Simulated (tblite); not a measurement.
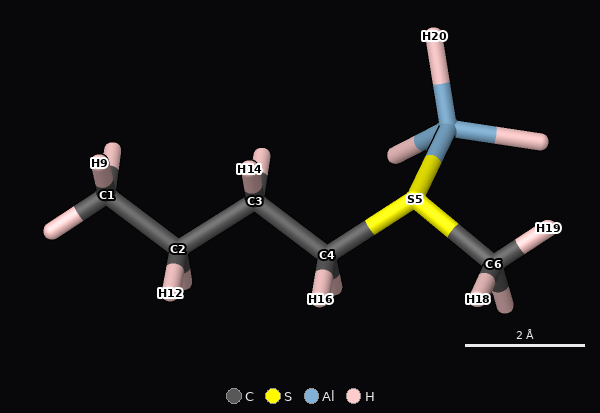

Figure 1. The input geometry (stick view, seen at a tilt; atoms are numbered from 1 in the order of the input). Sticks mark near contacts. Bond lengths as drawn: Al–H 1.59 to 1.60 Å, Al–S 2.24 Å, C–C 1.52 to 1.55 Å, C–H 1.10 to 1.12 Å and C–S 1.78 to 1.79 Å.

C5H15AlS: geometry relaxation

- system: C5H15AlS
- method: GFN2-xTB geometry optimisation, gas phase (tblite 0.8.0)

It belongs to a series of runs on one base structure; here: H on C replaced by nPr.

### Input
```
{"job": {"kind": "relax", "xc": "GFN2-xTB", "basis": "xTB"}, "charge": 0, "multiplicity": 1}
C     -3.372400     0.972900    -0.252400
C     -2.283500     0.079900    -0.811100
C     -0.998500     0.170700     0.052700
C      0.094500    -0.719900    -0.515900
S      1.558600    -0.623100     0.512600
C      2.676000    -1.932300     0.070700
Al     2.582300     1.348100     0.214400
H     -3.044700     2.041200    -0.251600
H     -3.636800     0.673500     0.787200
H     -4.291600     0.882200    -0.881700
H     -2.057200     0.377600    -1.848800
H     -2.647000    -0.978200    -0.808600
H     -0.658600     1.229600     0.068200
H     -1.233000    -0.131800     1.091300
H      0.348700    -0.416500    -1.543200
H     -0.254800    -1.781400    -0.505100
H      2.972100    -1.833100    -0.990100
H      2.184100    -2.916300     0.235000
H      3.586800    -1.865800     0.716000
H      2.419100     2.228600     1.544600
H      4.129000     1.105100    -0.068700
H      1.916500     2.108300    -1.017600
```

The first line tells a small driver script what to run in tblite; the rest is the geometry in Å.

Launched with:
```bash
OMP_NUM_THREADS=1 python <driver script> task.json out
```

### The program's output
```
step      E/eV     max force
  0    -616.64734    3.368
  1    -616.95569    2.413
  2    -617.18902    1.046
  3    -617.25384    0.642
  4    -617.29400    0.335
  5    -617.30976    0.268
  6    -617.32217    0.249
  7    -617.33086    0.208
  8    -617.33731    0.147
  9    -617.34232    0.149
 10    -617.34769    0.186
 11    -617.35353    0.251
 12    -617.36078    0.280
 13    -617.37013    0.256
 14    -617.37962    0.203
 15    -617.38610    0.164
 16    -617.38997    0.137
 17    -617.39322    0.120
 18    -617.39730    0.164
 19    -617.40200    0.169
 20    -617.40628    0.152
 21    -617.41029    0.148
 22    -617.41525    0.151
 23    -617.42117    0.200
 24    -617.42687    0.189
 25    -617.43089    0.131
 26    -617.43313    0.119
 27    -617.43473    0.133
 28    -617.43638    0.129
 29    -617.43800    0.104
 30    -617.43941    0.083
 31    -617.44063    0.086
 32    -617.44188    0.101
 33    -617.44333    0.140
 34    -617.44485    0.126
 35    -617.44615    0.079
 36    -617.44731    0.091
 37    -617.44870    0.132
 38    -617.45065    0.178
 39    -617.45294    0.163
 40    -617.45479    0.081
 41    -617.45594    0.070
 42    -617.45688    0.078
 43    -617.45810    0.113
 44    -617.45970    0.107
 45    -617.46143    0.080
 46    -617.46315    0.094
 47    -617.46516    0.129
 48    -617.46786    0.155
 49    -617.47114    0.142
 50    -617.47439    0.129
 51    -617.47726    0.130
 52    -617.47962    0.209
 53    -617.48310    0.167
 54    -617.48789    0.121
 55    -617.49156    0.111
 56    -617.49428    0.131
 57    -617.49809    0.133
 58    -617.50296    0.149
 59    -617.50778    0.205
 60    -617.51065    0.206
 61    -617.51535    0.165
 62    -617.51860    0.116
 63    -617.52192    0.127
 64    -617.52393    0.131
 65    -617.52575    0.113
 66    -617.52785    0.114
 67    -617.53057    0.118
 68    -617.53291    0.123
 69    -617.53449    0.084
 70    -617.53538    0.051
 71    -617.53607    0.055
 72    -617.53675    0.088
 73    -617.53742    0.092
 74    -617.53803    0.059
 75    -617.53860    0.049
 76    -617.53920    0.058
 77    -617.53992    0.100
 78    -617.54076    0.105
 79    -617.54157    0.065
 80    -617.54219    0.059
 81    -617.54267    0.058
 82    -617.54317    0.074
 83    -617.54378    0.076
 84    -617.54445    0.054
 85    -617.54499    0.043
 86    -617.54536    0.048
 87    -617.54570    0.047
 88    -617.54612    0.048
 89    -617.54664    0.053
 90    -617.54719    0.049
 91    -617.54772    0.050
 92    -617.54832    0.055
 93    -617.54904    0.066
 94    -617.54974    0.054
 95    -617.55023    0.037
 96    -617.55052    0.034
 97    -617.55076    0.037
 98    -617.55104    0.032
 99    -617.55135    0.029
100    -617.55157    0.026
101    -617.55173    0.028
102    -617.55186    0.028
103    -617.55198    0.024
104    -617.55212    0.022
105    -617.55227    0.029
106    -617.55240    0.029
107    -617.55252    0.021
108    -617.55264    0.021
109    -617.55275    0.025
110    -617.55288    0.025
111    -617.55301    0.023
112    -617.55316    0.024
113    -617.55335    0.032
114    -617.55354    0.042
115    -617.55371    0.035
116    -617.55385    0.034
117    -617.55399    0.037
118    -617.55420    0.041
119    -617.55447    0.058
120    -617.55477    0.052
121    -617.55504    0.036
122    -617.55529    0.035
123    -617.55559    0.048
124    -617.55593    0.062
125    -617.55626    0.050
126    -617.55655    0.040
127    -617.55683    0.037
128    -617.55711    0.061
129    -617.55738    0.060
130    -617.55758    0.043
131    -617.55772    0.037
132    -617.55784    0.023
133    -617.55797    0.035
134    -617.55811    0.030
135    -617.55824    0.034
136    -617.55835    0.032
137    -617.55847    0.026
138    -617.55859    0.025
139    -617.55873    0.033
140    -617.55884    0.036
141    -617.55901    0.031
142    -617.55920    0.029
143    -617.55939    0.024
144    -617.55954    0.028
145    -617.55968    0.028
146    -617.55985    0.026
147    -617.56006    0.030
148    -617.56028    0.032
149    -617.56051    0.049
150    -617.56075    0.053
151    -617.56101    0.036
152    -617.56120    0.025
153    -617.56130    0.018
154    -617.56136    0.026
155    -617.56143    0.021
156    -617.56150    0.017
157    -617.56155    0.010
158    -617.56157    0.013
159    -617.56158    0.012
160    -617.56160    0.008
```

### Trajectory as extended XYZ (Å, eV, eV/Å), 5 of the 161 frames kept, from step=0 to step=160
```
22
Properties=species:S:1:pos:R:3:forces:R:3 step=0 energy=-616.64734
C    -3.3724    0.9729   -0.2524   -0.7240   0.5210   0.1440
C    -2.2835    0.0799   -0.8111    0.3260  -0.5610   0.1730
C    -0.9985    0.1707    0.0527   -0.3740   0.3940  -0.0270
C     0.0945   -0.7199   -0.5159   -0.6900  -0.8140  -0.8270
S     1.5586   -0.6231    0.5126   -0.4890  -0.2200   1.7740
C     2.6760   -1.9323    0.0707    0.8210  -1.2060  -0.6250
Al    2.5823    1.3481    0.2144    1.4670   3.0030  -0.4130
H    -3.0447    2.0412   -0.2516   -0.3210  -0.8810   0.0430
H    -3.6368    0.6735    0.7872    0.2060   0.2860  -0.7450
H    -4.2916    0.8822   -0.8817    0.7060   0.1630   0.5440
H    -2.0572    0.3776   -1.8488   -0.0430  -0.1830   0.3770
H    -2.6470   -0.9782   -0.8086    0.3080   0.7010  -0.1100
H    -0.6586    1.2296    0.0682   -0.0560  -0.5390   0.0240
H    -1.2330   -0.1318    1.0913    0.1430   0.1360  -0.4580
H     0.3487   -0.4165   -1.5432   -0.1180  -0.1160   0.2210
H    -0.2548   -1.7814   -0.5051    0.2870   0.6370  -0.1220
H     2.9721   -1.8331   -0.9901   -0.0250  -0.1450   0.5120
H     2.1841   -2.9163    0.2350    0.3320   0.6370  -0.0900
H     3.5868   -1.8658    0.7160   -0.8180   0.0950  -0.4970
H     2.4191    2.2286    1.5446   -0.3280  -0.6720  -0.0070
H     4.1290    1.1051   -0.0687   -0.2800  -0.6480   0.0650
H     1.9165    2.1083   -1.0176   -0.3310  -0.5880   0.0430
22
Properties=species:S:1:pos:R:3:forces:R:3 step=40 energy=-617.45479
C    -3.3444    0.9753   -0.2826   -0.0530   0.0130   0.0140
C    -2.2084    0.1011   -0.7946    0.0400   0.0110   0.0350
C    -0.9748    0.2084    0.1005    0.0620  -0.0080   0.0290
C     0.1396   -0.7077   -0.3776    0.0280  -0.0230  -0.0080
S     1.4997   -0.7219    0.8467   -0.0690   0.0420   0.0060
C     2.6566   -1.8392    0.0093    0.0180  -0.0300  -0.0110
Al    2.5508    1.4000    0.1421    0.0080  -0.0180  -0.0120
H    -3.0584    2.0244   -0.2712    0.0510  -0.0240  -0.0070
H    -3.6201    0.6857    0.7279   -0.0100  -0.0020   0.0330
H    -4.2178    0.8681   -0.9192   -0.0430   0.0010  -0.0260
H    -1.9514    0.4036   -1.8118    0.0290  -0.0390   0.0060
H    -2.5342   -0.9426   -0.8211   -0.0170   0.0430  -0.0330
H    -0.6028    1.2385    0.1051    0.0190  -0.0010   0.0060
H    -1.2390   -0.0513    1.1278   -0.0290  -0.0300  -0.0010
H     0.5477   -0.3438   -1.3241   -0.0010  -0.0730  -0.0060
H    -0.2009   -1.7390   -0.4891   -0.0130   0.0460   0.0240
H     2.8744   -1.4737   -0.9934   -0.0180   0.0130   0.0350
H     2.2206   -2.8343   -0.0186    0.0050   0.0270  -0.0440
H     3.5683   -1.8513    0.6006   -0.0290  -0.0010  -0.0150
H     2.2278    2.2132    1.4338   -0.0360   0.0070   0.0210
H     3.9778    0.7676   -0.0487    0.0120   0.0390  -0.0060
H     1.6787    1.6382   -1.1441    0.0460   0.0080  -0.0390
22
Properties=species:S:1:pos:R:3:forces:R:3 step=80 energy=-617.54219
C    -3.2629    1.0609   -0.2949    0.0060   0.0160  -0.0160
C    -2.1379    0.1468   -0.7602   -0.0120  -0.0150   0.0160
C    -0.9608    0.1520    0.2142   -0.0010  -0.0100   0.0050
C     0.0732   -0.8848   -0.1864    0.0100   0.0100   0.0070
S     1.5419   -0.8027    0.9025   -0.0030  -0.0330  -0.0080
C     2.7028   -1.7126   -0.1506   -0.0070   0.0350   0.0370
Al    2.4187    1.3507    0.0838   -0.0060  -0.0080  -0.0080
H    -2.9115    2.0860   -0.2163   -0.0050   0.0250   0.0020
H    -3.6362    0.7498    0.6789    0.0140  -0.0020  -0.0280
H    -4.0830    1.0266   -1.0073   -0.0350   0.0430   0.0210
H    -1.7962    0.4637   -1.7484    0.0090  -0.0150   0.0360
H    -2.5232   -0.8714   -0.8506    0.0130  -0.0350  -0.0090
H    -0.4861    1.1406    0.2251   -0.0040  -0.0190  -0.0120
H    -1.3195   -0.0646    1.2229    0.0240   0.0240   0.0070
H     0.4192   -0.7014   -1.2043   -0.0040  -0.0050  -0.0210
H    -0.3252   -1.8974   -0.1051   -0.0080   0.0070  -0.0220
H     3.0341   -1.0657   -0.9664    0.0070   0.0000  -0.0180
H     2.2095   -2.6017   -0.5311    0.0100   0.0040   0.0050
H     3.5495   -1.9922    0.4675    0.0190   0.0050   0.0070
H     1.6508    2.3152    1.0462   -0.0240  -0.0270  -0.0070
H     3.9181    0.9889    0.3744   -0.0020  -0.0050   0.0030
H     1.9144    1.1328   -1.3963   -0.0030   0.0070   0.0010
22
Properties=species:S:1:pos:R:3:forces:R:3 step=120 energy=-617.55477
C    -3.2063    1.1288   -0.2738   -0.0130   0.0090   0.0130
C    -2.1732    0.1146   -0.7476    0.0040   0.0000  -0.0090
C    -0.9406    0.1212    0.1543   -0.0020   0.0040  -0.0050
C     0.0686   -0.9403   -0.2465   -0.0110  -0.0110  -0.0180
S     1.5072   -0.8694    0.8829   -0.0280   0.0340   0.0250
C     2.7466   -1.6908   -0.1438    0.0330  -0.0290  -0.0270
Al    2.3221    1.3332    0.1288    0.0000  -0.0070   0.0180
H    -2.7725    2.1251   -0.2439    0.0030   0.0090  -0.0090
H    -3.5568    0.8791    0.7250    0.0030  -0.0030   0.0060
H    -4.0630    1.1456   -0.9429    0.0040  -0.0070  -0.0070
H    -1.8730    0.3549   -1.7689    0.0120  -0.0180  -0.0210
H    -2.6174   -0.8840   -0.7554    0.0090   0.0020   0.0140
H    -0.4502    1.1009    0.0937    0.0030  -0.0020   0.0180
H    -1.2413   -0.0427    1.1914    0.0000   0.0050   0.0070
H     0.4347   -0.7619   -1.2585    0.0040   0.0050  -0.0010
H    -0.3503   -1.9455   -0.1810   -0.0130   0.0010   0.0220
H     3.0230   -1.0371   -0.9758    0.0030  -0.0190   0.0120
H     2.3433   -2.6340   -0.5021    0.0180   0.0270  -0.0010
H     3.6118   -1.8708    0.4878   -0.0060  -0.0050  -0.0240
H     1.4810    2.2348    1.0921    0.0070  -0.0080  -0.0030
H     3.8320    1.0396    0.4483   -0.0310  -0.0070   0.0000
H     1.8639    1.1181   -1.3663    0.0010   0.0220  -0.0110
22
Properties=species:S:1:pos:R:3:forces:R:3 step=160 energy=-617.56160
C    -3.1358    1.1859   -0.3345    0.0050  -0.0060  -0.0030
C    -2.1689    0.0709   -0.7118   -0.0010  -0.0060  -0.0020
C    -0.9160    0.1046    0.1599   -0.0020   0.0020   0.0020
C     0.0576   -0.9980   -0.2145    0.0020   0.0010   0.0030
S     1.5266   -0.9287    0.8767    0.0020  -0.0010   0.0000
C     2.7644   -1.6623   -0.2221   -0.0030   0.0030   0.0040
Al    2.2245    1.3405    0.2170    0.0020   0.0010   0.0000
H    -2.6615    2.1561   -0.4596   -0.0010   0.0040   0.0010
H    -3.4446    1.0863    0.7034   -0.0030   0.0030   0.0020
H    -4.0227    1.1509   -0.9623    0.0000   0.0030  -0.0030
H    -1.8809    0.1765   -1.7600   -0.0060  -0.0010   0.0020
H    -2.6632   -0.8970   -0.5972   -0.0030   0.0000   0.0000
H    -0.4083    1.0703    0.0367   -0.0010   0.0040   0.0010
H    -1.1921    0.0032    1.2118   -0.0050  -0.0010   0.0010
H     0.4070   -0.8693   -1.2394   -0.0020  -0.0030  -0.0030
H    -0.3894   -1.9862   -0.0981    0.0000  -0.0050  -0.0010
H     3.0186   -0.9516   -1.0122    0.0010   0.0030  -0.0010
H     2.3680   -2.5841   -0.6366    0.0040   0.0020  -0.0010
H     3.6419   -1.8729    0.3815    0.0000   0.0040  -0.0030
H     1.3704    2.1469    1.2511    0.0060  -0.0010  -0.0030
H     3.7470    1.0846    0.4899    0.0010  -0.0050   0.0010
H     1.7471    1.1928   -1.2821    0.0030   0.0000   0.0020
```

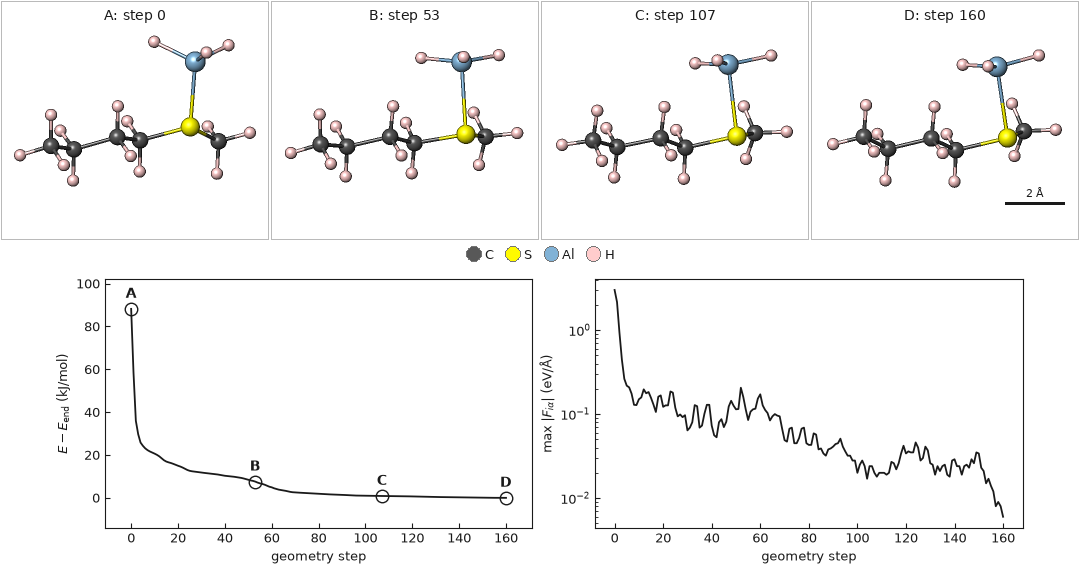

Figure 2. Frames of the relaxation (ball-and-stick view, seen at a tilt) above the curves, on which the letters mark them (steps are counted from 0).

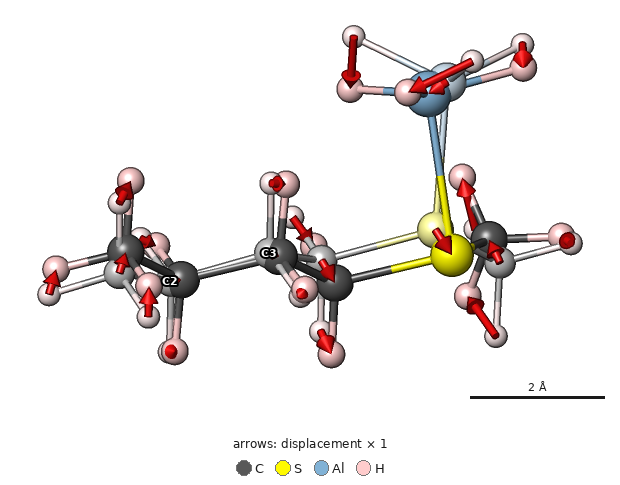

Figure 3. Start (faint) and end (solid) with the displacements as red arrows, at true length (ball-and-stick view, seen at a tilt). The two geometries are laid on each other by the best rigid fit. The energy falls by 88.2 kJ/mol in 160 geometry steps. Largest force component: 3 eV/Å at the start, 0.006 eV/Å at the end. The atom that moves furthest after the best rigid fit is H20 (1.09 Å). By element the largest moves are H 1.09 Å, S 0.48 Å, C 0.41 Å, Al 0.36 Å. Among the contacts that change: S5–Al7 2.241 → 2.464 Å, C4–S5 1.792 → 1.831 Å, Al7–H20 1.604 → 1.565 Å, S5–C6 1.777 → 1.810 Å. Among the angles that change: C6–S5–Al7 109.1° → 91.0°, S5–Al7–H21 109.5° → 94.5°, S5–Al7–H22 109.4° → 94.7°. (Atoms are counted from 1 in the order of the input.)

### Results in brief

```tsv
quantity	value
outcome	converged
total energy	−617.5616 eV
hardware	1 CPU thread, shared host
wall time	1.4 s
peak memory	0.18 GiB
```

Hardware: one thread of Arm Neoverse V1. The machine was shared with other jobs.
